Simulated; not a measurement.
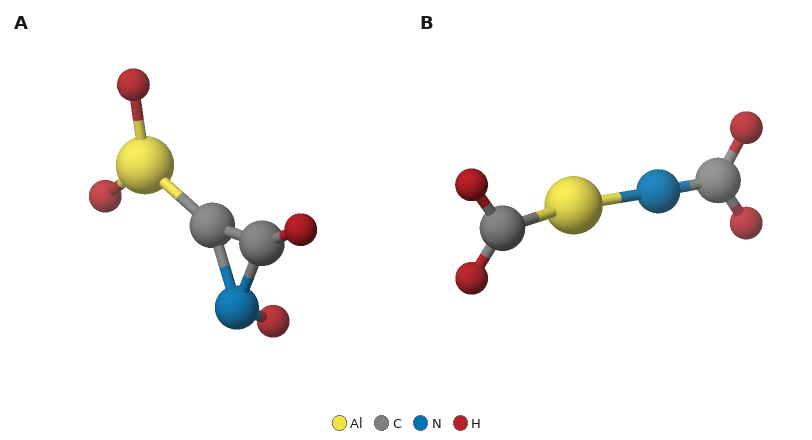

2 stationary structures of one formula. Geometries: PBE0-D4/def2-TZVP. Electronic energies: RHF-CCSD(T) (frozen core)/def2-TZVPP, without zero-point energy. No frequency run is at hand to confirm each as a minimum. Each is one conformer, not always the lowest.

**Rank them by energy, lowest first.**

B is lowest; A lies 1.393 eV above it (C1).

Give E(B) − E(A) in eV at these levels too: ωB97M-V/def2-TZVPP; B3LYP-D4/def2-TZVPP; PBE0-D4/def2-TZVPP; PBE0-D4/def2-TZVP; r2SCAN-D4/def2-TZVPP; PBE-D4/def2-TZVPP; RHF-CCSD(T) (frozen core)/def2-TZVPP.

```json
{"level": "ωB97M-V/def2-TZVPP", "E(B) − E(A) (eV)": "−1.317"}
{"level": "B3LYP-D4/def2-TZVPP", "E(B) − E(A) (eV)": "−1.484"}
{"level": "PBE0-D4/def2-TZVPP", "E(B) − E(A) (eV)": "−1.326"}
{"level": "PBE0-D4/def2-TZVP", "E(B) − E(A) (eV)": "−1.325"}
{"level": "r2SCAN-D4/def2-TZVPP", "E(B) − E(A) (eV)": "−1.413"}
{"level": "PBE-D4/def2-TZVPP", "E(B) − E(A) (eV)": "−1.397"}
{"level": "RHF-CCSD(T) (frozen core)/def2-TZVPP", "E(B) − E(A) (eV)": "−1.393"}
```

Timing: 14 timed runs behind this (inputs of 8 atoms) took 1.6 to 29 s of wall time each (median 2.7 s), on 2 threads of Intel Xeon Platinum 8488C. The hosts were shared, so the times are rough. The program was a development build.
